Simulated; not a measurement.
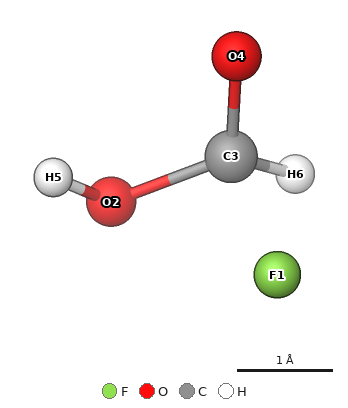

Starting structure of CH2FO2 (charge −1) (coarse preliminary run). The picture is a ball-and-stick view, seen face on.

The calculation used an electronic-structure code, RKS PBE-D4/def2-SVPD.

Input
```yaml
crystal:
  periodic: [false, false, false]
  atoms:
    - {symbol: F, position_ang: [-0.075000, 0.256500, -1.539800]}
    - {symbol: O, position_ang: [0.676000, -0.790800, 0.389400]}
    - {symbol: C, position_ang: [-0.360700, 0.102100, 0.037500]}
    - {symbol: O, position_ang: [-0.409400, 1.201200, 0.589200]}
    - {symbol: H, position_ang: [1.441700, -0.228000, 0.569300]}
    - {symbol: H, position_ang: [-1.272600, -0.541100, -0.045500]}
basis:
  gaussian: {orbitals: def2-SVPD}
total_charge: -1
hamiltonian: {xc: pbe, dispersion: d4}
relax: {f_tol: 0.03, max_steps: 250}
```

Question: Where does the relaxation end?

Answer: The largest move after the best rigid fit is that of H5, 0.14 Å. Largest moves by element: H 0.14 Å, F 0.10 Å, O 0.07 Å, C 0.03 Å. Among the contacts that change: O2–C3 1.413 → 1.440 Å, C3–O4 1.231 → 1.255 Å, O2–H5 0.967 → 0.978 Å, C3–H6 1.119 → 1.125 Å. Bond angles that change, for instance: C3–O2–H5 105.0° → 101.1°. The optimiser took 8 steps. The run took of the order of 16 core-seconds on a shared host.

The structure at the end:

```xyz
6

F    -0.1573    0.2586   -1.5998
O     0.7243   -0.8151    0.3412
C    -0.3457    0.0919    0.0154
O    -0.3437    1.2027    0.5990
H     1.3953   -0.1968    0.6930
H    -1.2729   -0.5414   -0.0487
```

The end point in the same view:

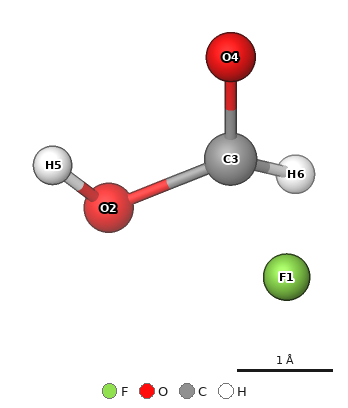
